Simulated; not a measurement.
# HSi (SMILES [SiH]): UB2PLYP/6-311G(d,p)

Aim: the vertical doublet–quartet gap of HSi at UB2PLYP/6-311G**, from 2 runs. 

The calculation is run with an electronic-structure code.

## Step 1: The system as given

HSi: 2 atoms, total charge 0, spin state doublet. As SMILES, `[SiH]`. Geometry: a GFN2-xTB relaxation, a rough one for these elements and not checked as a minimum.

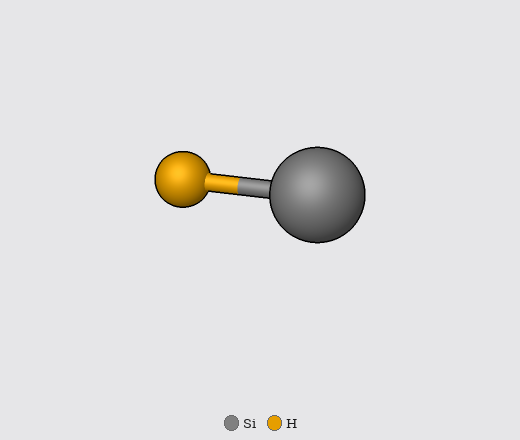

The structure, seen from a chosen angle (silicon grey, hydrogen amber).

## Step 2: A single-point energy at UB2PLYP/6-311G(d,p)

molecule.yaml

```yaml
crystal:
  periodic: [false, false, false]
  atoms:
    - {symbol: Si, position_ang: [0.000000, 0.000000, 0.000000]}
    - {symbol: H, position_ang: [0.000000, 0.000000, 1.516560]}
basis:
  gaussian:
    orbitals: 6-311G_st__st_-spherical.json
magnetization:
  spin_polarized: true
  initial_magnetization: 1
hamiltonian:
  xc: {name: B2PLYP}
correlation:
  frozen_orbitals: {H: 0, Si: 5}
accuracy: high
```

The basis set 6-311G** is read from a file made from the Basis Set Exchange's data (not shown).

The run is started by

```sh
$ dft run molecule.yaml --threads 1 --pin off --max-ram 2610MiB --events-out events.jsonl --progress --plain --runs-dir runs
```

What it wrote:

```text
Warning: RAYON_NUM_THREADS=1 ignored (pool sized by the plan → 1); use --threads N
Functional definition: B2PLYP
  name "B2PLYP"
  parameter a = 0.53
  parameter c = 0.27
  exchange = (1 - a)*b88_x + a*exact_x
  correlation = (1 - c)*lyp_c + c*(mp2_os + mp2_ss)
456 factors; integrals over basis functions are off by at most 4.1e-9 eV
mean field evaluation 1: about -7886.7426 eV, gradient 4.5e0 eV
mean field evaluation 2: about -7886.7424 eV, gradient 4.5e0 eV
mean field evaluation 4: about -7886.9172 eV, gradient 3.1e-1 eV
mean field evaluation 8: about -7886.9184 eV, gradient 5.9e-3 eV
mean field evaluation 16: about -7886.9184 eV, gradient 6.9e-7 eV
mean field -7886.91835414 eV, -289.8389035693 hartree, gradient 8.4e-8 eV, S^2 0.754969; 2 other end points of the search recorded, 0 dependent functions left out
5 core orbitals not correlated: weight in the atoms' cores, before any rotation towards them, 1.000 or more for the frozen orbitals, at most 0.000 for the correlated occupied ones
reference -7886.91837072 eV, -289.8389041788 hartree; 3, 2 occupied and 24, 25 virtual orbitals, 456 factors
second order -2.21870262 eV of doubles, -0.00000000 eV of singles
Total energy: -7887.51742043 eV, -289.8609188495 hartree
```

Wall time 1.1 s (1 thread of Arm Neoverse V2, shared host); peak memory 0.1 GiB.

## Step 3: The quartet, same level

run.yaml

```yaml
crystal:
  periodic: [false, false, false]
  atoms:
    - {symbol: Si, position_ang: [0.000000, 0.000000, 0.000000]}
    - {symbol: H, position_ang: [0.000000, 0.000000, 1.516560]}
basis:
  gaussian:
    orbitals: 6-311G_st__st_-spherical.json
hamiltonian:
  xc: {name: B2PLYP}
accuracy: high
magnetization:
  spin_polarized: true
  initial_magnetization: 3
correlation:
  frozen_orbitals: {H: 0, Si: 5}
```

The basis set 6-311G** is read from a file made from the Basis Set Exchange's data (not shown).

The run is started by

```sh
$ dft run run.yaml --threads 1 --pin off --max-ram 2610MiB --events-out events.jsonl --progress --plain --runs-dir runs
```

What it wrote, shortened:

```text
Warning: RAYON_NUM_THREADS=1 ignored (pool sized by the plan → 1); use --threads N
Functional definition: B2PLYP
  name "B2PLYP"
[...]
456 factors; integrals over basis functions are off by at most 4.1e-9 eV
[...]
mean field -7885.30126069 eV, -289.7794764810 hartree, gradient 1.3e-8 eV, S^2 3.752350; 0 other end points of the search recorded, 0 dependent functions left out
5 core orbitals not correlated: weight in the atoms' cores, before any rotation towards them, 1.000 or more for the frozen orbitals, at most 0.000 for the correlated occupied ones
reference -7885.30127712 eV, -289.7794770851 hartree; 4, 1 occupied and 23, 26 virtual orbitals, 456 factors
second order -1.73159351 eV of doubles, -0.00000000 eV of singles
Total energy: -7885.76880737 eV, -289.7966585048 hartree
```

Run time: 0.96 s. Hardware: 1 thread of Arm Neoverse V2, shared host; peak memory 0.099 GiB.

## Step 4: Summary of results

Level: UB2PLYP/6-311G**, 5 core orbitals frozen.

| quantity | value |
| --- | --- |
| doublet: total energy | -289.86092 Eh |
| doublet: ⟨S²⟩ | 0.755 |
| quartet: total energy | -289.79666 Eh |
| quartet: ⟨S²⟩ | 3.752 |
| vertical energy of the quartet above the doublet | 1.749 eV |

What this shows: At this shape the quartet lies 1.75 eV (169 kJ/mol) above the doublet.
